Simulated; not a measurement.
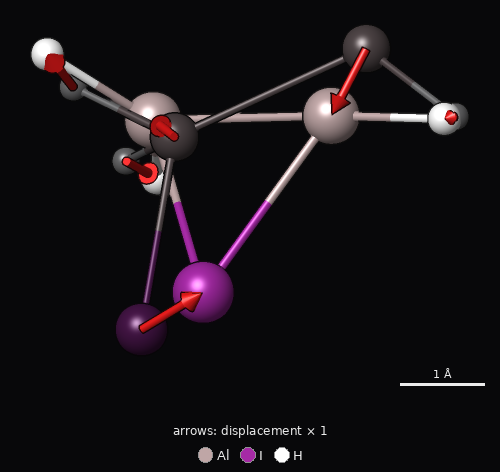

A relaxation of Al$_{2}$H$_{3}$I. The starting structure is drawn faded, the final one solid; red arrows show the displacements, at their true length. The two geometries are superimposed by the best rigid fit.

Style: ball-and-stick. Shown at a tilt.

All numbers below come from RKS PBE-D4/def2-SVP. Set-up: force threshold 0.03 eV/Å; at most 250 steps.

**Describe the change and its energy.**

After 12 geometry steps the energy has fallen by 3.424 eV. The largest force component goes from 2.5 to 0.025 eV/Å. The atom that moves furthest after the best rigid fit is the I atom (0.96 Å). Largest moves by element: I 0.96 Å, Al 0.91 Å, H 0.90 Å. Some distances before and after: Al–I 4.326 → 2.683 Å, Al–I 2.494 → 2.880 Å, Al–Al 2.599 → 2.517 Å, Al–H 1.520 → 1.601 Å. Among the angles between lasting bonds that change: H–Al–H 46.2° → 124.1°, Al–Al–H 120.2° → 177.4°, Al–Al–I 116.3° → 59.2°. The run took 7 s on 2 threads of AMD EPYC 9B45 (shared host).
